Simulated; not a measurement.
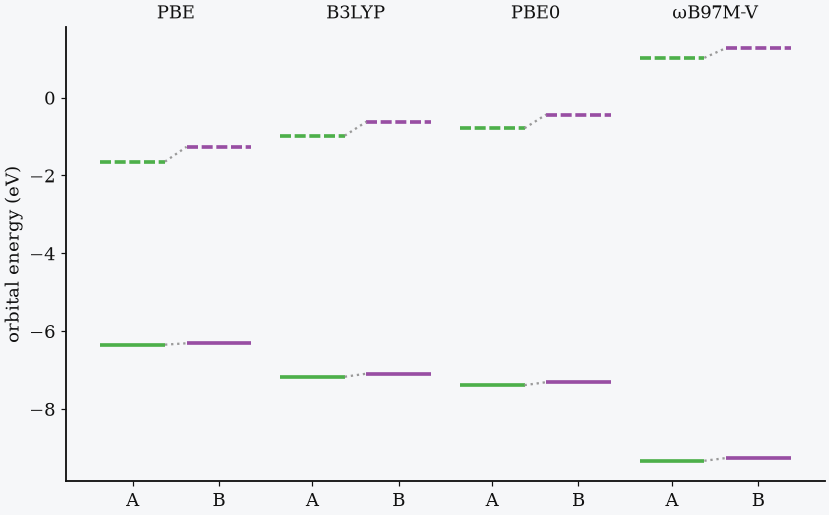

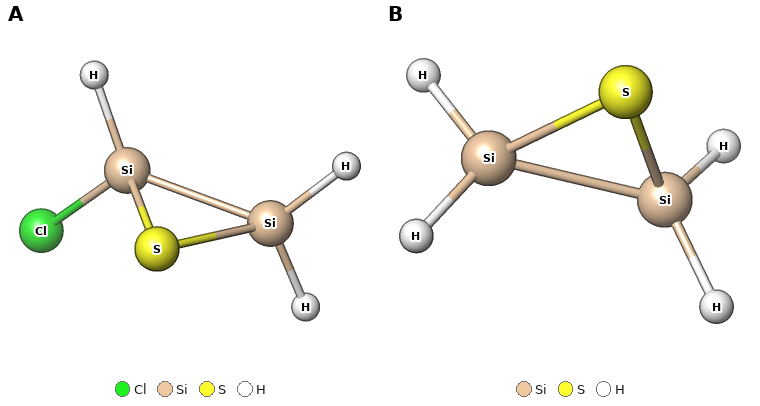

One change: A, Si₂H₃SCl (SMILES Cl[Si@@H]1[SiH2]S1), becomes B, Si₂H₄S (SMILES [SiH2]1[SiH2]S1). Cl on Si is replaced by H. HOMO (solid) and LUMO (dashed) computed in def2-TZVPP at PBE0-D4/def2-TZVP geometries, both minima by their frequencies, gas phase. Empty levels above zero depend strongly on the basis.

What does the change do to HOMO and LUMO?

Answer. PBE: the HOMO rises by 0.04 eV, the LUMO rises by 0.38 eV, and the separation goes from 4.70 to 5.05 eV. B3LYP: the HOMO rises by 0.08 eV, the LUMO rises by 0.36 eV, and the separation goes from 6.20 to 6.48 eV. PBE0: the HOMO rises by 0.08 eV, the LUMO rises by 0.35 eV, and the separation goes from 6.60 to 6.88 eV. ωB97M-V: the HOMO rises by 0.07 eV, the LUMO rises by 0.25 eV, and the separation goes from 10.36 to 10.54 eV.

Do the functionals agree on the effect?

Answer. They agree on the direction for both levels; the HOMO shift lies between 0.04 and 0.08 eV and the LUMO shift between 0.25 and 0.38 eV, while the separations themselves differ by up to 5.7 eV between functionals.
